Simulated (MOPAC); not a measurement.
**CH3FGeO (SMILES C[O][Ge][F]): PM7**

What is the adiabatic ionisation energy of CH3FGeO at PM7? 

Program for the calculation: MOPAC 23.2.5.

## Step 1: The structure to begin with

CH3FGeO: 7 atoms, total charge 0, spin state singlet. SMILES: `C[O][Ge][F]`. All atoms were displaced at random from a relaxed shape. The run starts from this shape.

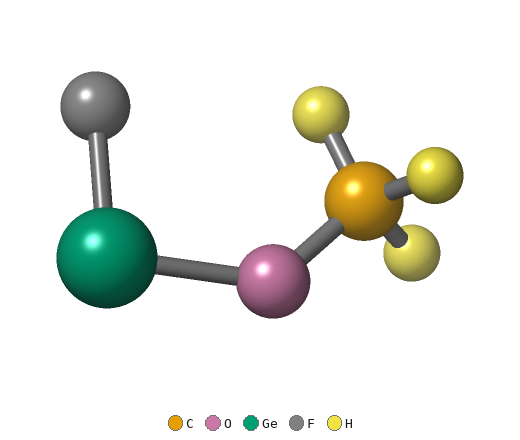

The structure, seen from a chosen angle (carbon amber, oxygen pink, germanium teal, fluorine grey, hydrogen yellow).

## Step 2: A structure relaxation at PM7

Contents of ch3fgeo.mop:

```
pm7 ef gradients cycles=300 gnorm=0.02 bonds disp aux(precision=6) threads=1
CH3FGeO

C -0.498184 1 0.496348 1 0.387643 1
O 0.401792 1 0.625259 1 -0.672129 1
Ge 1.453638 1 -0.604251 1 -1.402994 1
F 0.971059 1 -1.996538 1 -0.400915 1
H -0.538810 1 -0.530644 1 0.758550 1
H -0.221154 1 1.154823 1 1.199461 1
H -1.509139 1 0.790025 1 0.027317 1
```

On the command line:

```console
$ mopac ch3fgeo.mop
```

ch3fgeo.out:

```text
MOPAC v23.2.5
PM7 CALCULATION RESULTS
[...]
 *  GNORM      - EXIT WHEN GRADIENT NORM DROPS BELOW 0.020
[...]
           Empirical Formula: C H3 O Ge F  =     7 atoms
      MOLECULAR POINT GROUP   :   Cs
[...]
 CYCLE:     1 TIME:   0.000 TIME LEFT:  2.00D  GRAD.:    80.387 HEAT: -103.7031
[...]
 CYCLE:    53 TIME:   0.000 TIME LEFT:  2.00D  GRAD.:     0.046 HEAT: -115.0227
[...]
     SCF FIELD WAS ACHIEVED
[...]
                              SUM =       -115.02268 KCAL/MOL = FINAL HEAT OF FORMATION
          TOTAL ENERGY            =      -1013.57218 EV
          ELECTRONIC ENERGY       =      -2322.17213 EV
          CORE-CORE REPULSION     =       1308.59995 EV
          COSMO AREA              =        111.86 SQUARE ANGSTROMS
          COSMO VOLUME            =         99.15 CUBIC ANGSTROMS
          GRADIENT NORM           =          0.04594          =       0.01736 PER ATOM
          IONIZATION POTENTIAL    =         10.153016 EV
          HOMO LUMO ENERGIES (EV) =        -10.153 -0.580
          NO. OF FILLED LEVELS    =         12
          MOLECULAR WEIGHT        =        122.6225         POINT GROUP:  C1
[...]
                             CARTESIAN COORDINATES
   1    C       -0.567484239     0.631674695     0.416499848
   2    O        0.381307026     0.362253126    -0.525399859
   3   Ge        1.423007819    -0.624840262    -1.354237668
   4    F        1.142176218    -1.985145053    -0.649139766
   5    H       -0.734655099    -0.260122217     1.036744012
   6    H       -0.203454545     1.465991921     1.032557038
   7    H       -1.493125586     0.914316109    -0.104269148
           Empirical Formula: C H3 O Ge F  =     7 atoms
      MOLECULAR POINT GROUP   :   C1
[...]
              NET ATOMIC CHARGES AND DIPOLE CONTRIBUTIONS
  ATOM NO.   TYPE          CHARGE      No. of ELECS.   s-Pop       p-Pop
    1          C          -0.080605        4.0806     1.06831     3.01230
    2          O          -0.672910        6.6729     1.70232     4.97059
    3         Ge           1.001282        2.9987     1.83735     1.16137
    4          F          -0.574339        7.5743     1.93105     5.64329
    5          H           0.112053        0.8879     0.88795
    6          H           0.107299        0.8927     0.89270
    7          H           0.107220        0.8928     0.89278
 DIPOLE           X         Y         Z       TOTAL
 POINT-CHG.     1.411     2.142    -2.149     3.346
 HYBRID        -0.842    -0.572     1.073     1.479
 SUM            0.568     1.570    -1.076     1.987
[...]
 * JOB ENDED NORMALLY *
[...]
```

Wall time 0.1 s (1 thread of Arm Neoverse V1, shared host).

The path in brief:

```csv
step,energy from the first frame kept (eV),largest force (eV/Å)
0,0.0000,2.1955
3,-0.3465,0.9285
6,-0.4179,0.4196
9,-0.4601,0.2879
12,-0.4854,0.1826
15,-0.4904,0.0463
18,-0.4907,0.0164
21,-0.4908,0.0103
24,-0.4908,0.0020
27,-0.4908,0.0014
30,-0.4906,0.0414
33,-0.4908,0.0102
36,-0.4909,0.0022
39,-0.4909,0.0329
42,-0.4905,0.0896
45,-0.4909,0.0010
48,-0.4909,0.0020
51,-0.4909,0.0015
52,-0.4909,0.0014
```

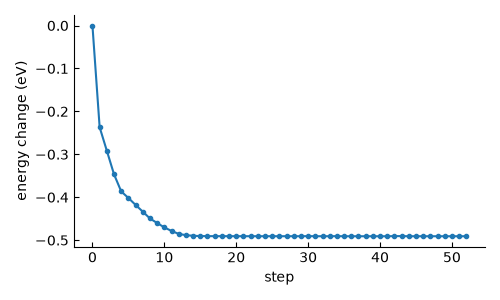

Energy along the run.

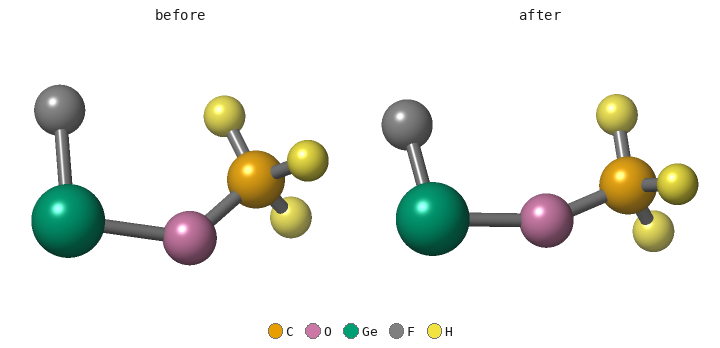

Before and after, at one scale.

After the run. Bond lengths: C1–O2 1.364 Å, O2–Ge3 1.657 Å, Ge3–F4 1.558 Å, C1–H5 1.099 Å, C1–H6 1.099 Å, C1–H7 1.099 Å. Angles: C1–O2–Ge3 154.2°, O2–Ge3–F4 100.4°, O2–C1–H5 109.6°, O2–C1–H6 107.9°, O2–C1–H7 108.0°, H5–C1–H6 110.5°, H5–C1–H7 110.4°, H6–C1–H7 110.4°.

## Step 3: The doublet cation: a geometry optimisation at PM7

Contents of input.mop:

```
CYCLES=300 CHARGE=1 DOUBLET DISP GNORM=0.05 PM7 AUX(PRECISION=6) THREADS=1
CH3FGeO

C -0.567484 1 0.631675 1 0.416500 1
O 0.381307 1 0.362253 1 -0.525400 1
Ge 1.423008 1 -0.624840 1 -1.354238 1
F 1.142176 1 -1.985145 1 -0.649140 1
H -0.734655 1 -0.260122 1 1.036744 1
H -0.203455 1 1.465992 1 1.032557 1
H -1.493126 1 0.914316 1 -0.104269 1
```

On the command line:

```console
$ mopac input.mop
```

input.out:

```text
MOPAC v23.2.5
PM7 CALCULATION RESULTS
[...]
 *  GNORM      - EXIT WHEN GRADIENT NORM DROPS BELOW 0.050
[...]
           Empirical Formula: C H3 O Ge F  =     7 atoms
      MOLECULAR POINT GROUP   :   C1
[...]
 CYCLE:     1 TIME:   0.000 TIME LEFT:  2.00D  GRAD.:   148.206 HEAT:  100.6096
[...]
 CYCLE:    81 TIME:   0.008 TIME LEFT:  2.00D  GRAD.:     0.038 HEAT:  88.87243
[...]
     SCF FIELD WAS ACHIEVED
[...]
                              SUM =         88.87243 KCAL/MOL = FINAL HEAT OF FORMATION
          TOTAL ENERGY            =      -1004.73080 EV
          ELECTRONIC ENERGY       =      -2323.86720 EV
          CORE-CORE REPULSION     =       1319.13640 EV
          COSMO AREA              =        113.35 SQUARE ANGSTROMS
          COSMO VOLUME            =        100.71 CUBIC ANGSTROMS
          GRADIENT NORM           =          0.03837          =       0.01450 PER ATOM
          IONIZATION POTENTIAL    =         15.901395 EV
          ALPHA SOMO LUMO (EV)    =        -16.071 -5.409
          BETA  SOMO LUMO (EV)    =        -15.901 -7.379
          NO. OF ALPHA ELECTRONS  =         12
          NO. OF BETA  ELECTRONS  =         11
          MOLECULAR WEIGHT        =        122.6225         POINT GROUP:  Cs
[...]
                             CARTESIAN COORDINATES
   1    C       -0.587819013     0.667608020     0.425738793
   2    O        0.303892290     0.356661310    -0.480592360
   3   Ge        1.512798842    -0.686741445    -1.449912481
   4    F        1.080012205    -1.851363701    -0.554479381
   5    H       -0.794230665    -0.336771307     0.968141022
   6    H       -0.185998463     1.346060000     1.206293516
   7    H       -1.564493191     0.953635189    -0.018854072
           Empirical Formula: C H3 O Ge F  =     7 atoms
      MOLECULAR POINT GROUP   :   Cs
[...]
              NET ATOMIC CHARGES AND DIPOLE CONTRIBUTIONS
  ATOM NO.   TYPE          CHARGE      No. of ELECS.   s-Pop       p-Pop
    1          C          -0.150470        4.1505     1.10253     3.04794
    2          O          -0.264805        6.2648     1.79207     4.47274
    3         Ge           1.318432        2.6816     1.91921     0.76236
    4          F          -0.560349        7.5603     1.92621     5.63414
    5          H           0.276537        0.7235     0.72346
    6          H           0.189262        0.8107     0.81074
    7          H           0.191393        0.8086     0.80861
 DIPOLE           X         Y         Z       TOTAL
 POINT-CHG.    -0.869     4.066    -0.470     4.184
 HYBRID        -0.366    -0.787     0.680     1.102
 SUM           -1.235     3.279     0.211     3.510
[...]
                    (S**2)  =    0.758477
[...]
 * JOB ENDED NORMALLY *
[...]
```

It took 0.18 s on 1 thread of Arm Neoverse V1, shared host.

Steps, from the record of the run:

```csv
step,energy from the first frame kept (eV),largest force (eV/Å)
0,0.0000,4.5391
4,-0.4891,0.4454
8,-0.5070,0.0681
12,-0.5081,0.0364
16,-0.5084,0.0260
20,-0.5086,0.0093
24,-0.5088,0.0153
28,-0.5089,0.0032
32,-0.5089,0.0034
36,-0.5089,0.0202
40,-0.5089,0.0027
44,-0.5089,0.0087
48,-0.5089,0.0020
52,-0.5089,0.0113
56,-0.5089,0.0045
60,-0.5090,0.0042
64,-0.5090,0.0059
68,-0.5089,0.0206
72,-0.5090,0.0050
76,-0.5090,0.0042
80,-0.5090,0.0011
```

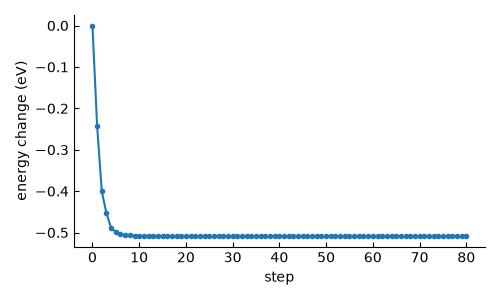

Energy along the run.

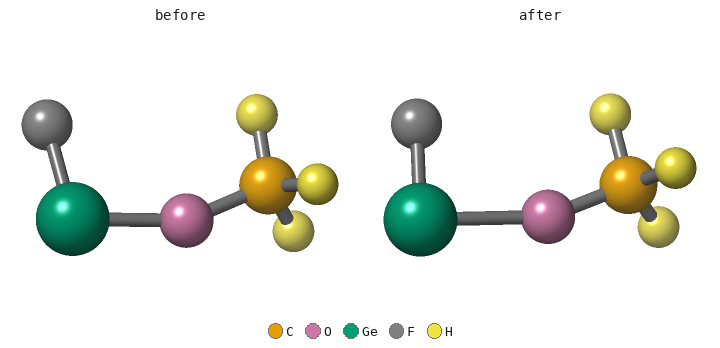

Before and after, at one scale.

After the run. Bond lengths: C1–O2 1.309 Å, O2–Ge3 1.868 Å, Ge3–F4 1.531 Å, C1–H5 1.160 Å, C1–H6 1.110 Å, C1–H7 1.111 Å. Angles: C1–O2–Ge3 158.9°, O2–Ge3–F4 86.5°, O2–C1–H5 103.8°, O2–C1–H6 112.7°, O2–C1–H7 112.5°, H5–C1–H6 105.4°, H5–C1–H7 104.7°, H6–C1–H7 116.3°.

## Step 4: Results

At PM7:

| quantity | value |
| --- | --- |
| run 1, PM7: total energy at the end | -37.24809 Eh |
| run 1, PM7: dipole moment | 1.99 D |
| run 1, PM7: HOMO energy | -10.15 eV |
| run 1, PM7: LUMO energy | -0.58 eV |
| run 1, PM7: HOMO–LUMO gap | 9.57 eV |
| run 1, PM7: dispersion energy | -0.50 kJ/mol |
| run 1, PM7: heat of formation | -115.0 kcal/mol |
| doublet cation: total energy at the end | -36.92318 Eh |
| doublet cation: HOMO energy (over α and β) | -15.90 eV |
| doublet cation: LUMO energy (over α and β) | -7.38 eV |
| doublet cation: dispersion energy | -0.46 kJ/mol |
| doublet cation: heat of formation | 88.9 kcal/mol |
| doublet cation: ⟨S²⟩ | 0.758 |
| adiabatic ionisation energy (to the doublet cation, no zero-point term) | 8.842 eV |

In words: The adiabatic ionisation energy (to the doublet cation, no zero-point term) is 8.84 eV (853 kJ/mol). The optimisation (run 1, PM7) took 52 steps and changed the energy by -0.491 eV. The optimisation (doublet cation) took 80 steps and changed the energy by -0.509 eV.
